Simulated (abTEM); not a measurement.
# VO₂ seen along [110] in a scanning transmission electron microscope

VO₂ (space group P4₂/mnm, No. 136), a = 4.586 Å and c = 2.844 Å. Multislice simulation (abTEM) with 100 keV electrons focused to a probe of 18 mrad half-angle, through 26 Å of crystal along [110], with the atoms at rest. The potential is that of free atoms plus the change by bonding from a density by PBE in GPAW (a 550 eV cutoff and 4 × 4 × 7 k-points). The annular bright-field detector collects from 9 to 18 mrad. Columns that are equal by symmetry are averaged. Symbols in the lower left quarter mark the atom columns.

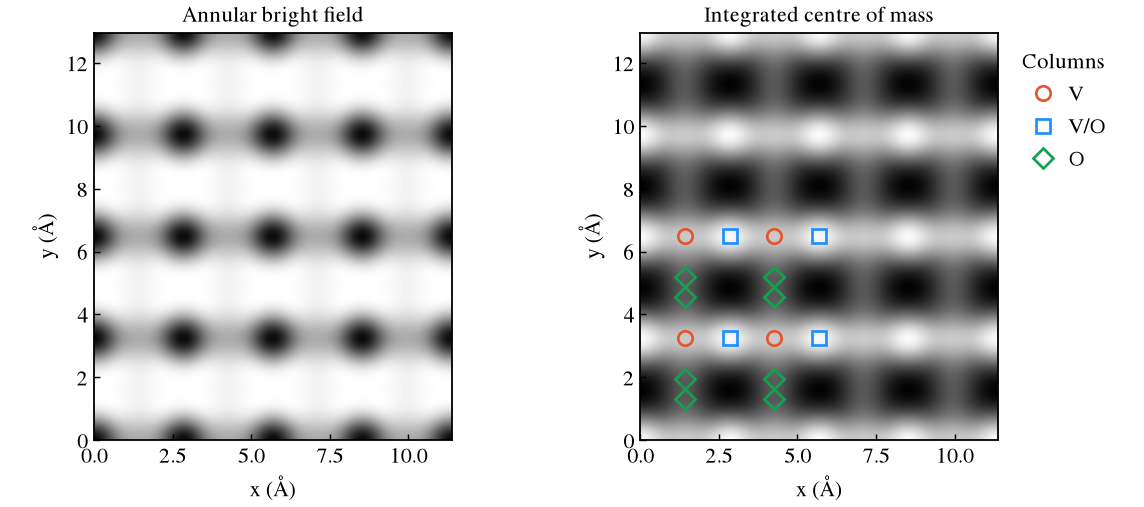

In the annular bright field atoms are dark: the V/O column lies about 38 % under the open gap and V about 13 %. O hardly shows in this way. The integrated centre-of-mass signal is built from the deflection of the beam and is bright on the atoms; here the V/O column is the brightest and O the faintest of the columns. In the length of one repeat the V/O column holds three atoms and the V column one.

Cost of the run (abTEM, STEM image, VO2): 8.2 s of wall time on 1 thread of Arm Neoverse N1, shared host.
